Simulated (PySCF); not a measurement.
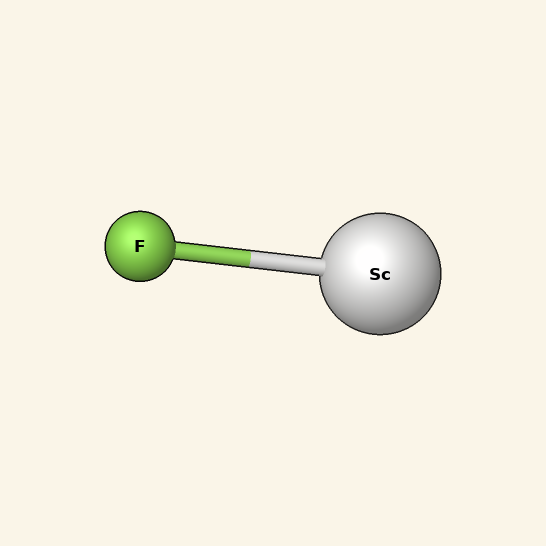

(Drawn from a calculation with PySCF.)

A ball-and-stick model of a molecule. Every bond is drawn as one stick, whatever its order.

The species is neutral and a spin singlet.

What does the picture show?

The molecule is ScF. SMILES: `[F][Sc]`. This geometry has C∞v symmetry.

Cost: the PBE0-D3(BJ)/def2-TZVP geometry optimisation behind this (2 atoms in its input) needed 9.9 s of wall time on one thread of Arm Neoverse N1, with a peak memory of 0.32 GiB. The host was shared with other jobs.
